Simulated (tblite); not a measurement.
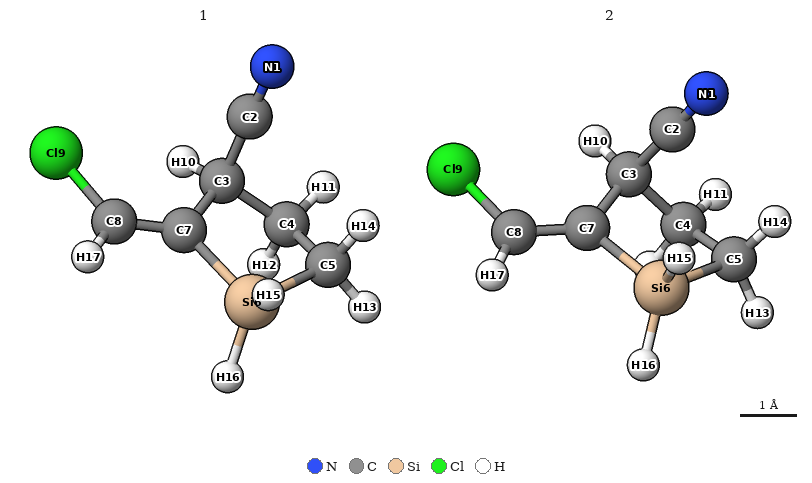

Two geometries of C₆H₈ClNSi, drawn at one scale. One is the start of a relaxation, the other its converged end. The picture is a ball-and-stick view, seen at a tilt.

These are results of tblite, GFN2-xTB geometry optimisation, gas phase, not measurements. 

Which one is relaxed?

Answer. Structure 1 is the relaxed one. The energy falls by 0.528 eV in 98 geometry steps. The largest move after the best rigid fit is that of N1, 0.86 Å. Largest moves by element: N 0.86 Å, H 0.66 Å, Cl 0.55 Å, C 0.51 Å, Si 0.26 Å. Among the contacts that change: C8–Cl9 1.769 → 1.731 Å, C2–C3 1.481 → 1.444 Å, Si6–H16 1.430 → 1.465 Å, C3–C4 1.510 → 1.537 Å. Among the angles between lasting bonds that change: Si6–C5–H13 104.2° → 114.8°, Cl9–C8–H17 120.5° → 113.0°, H13–C5–H14 114.1° → 106.9°. Among other motions, torsion angles change about C3–C7 by about 25°, C3–C4 by about 25°. Cost: 1.5 s on 1 thread of Arm Neoverse N1, on a shared host.
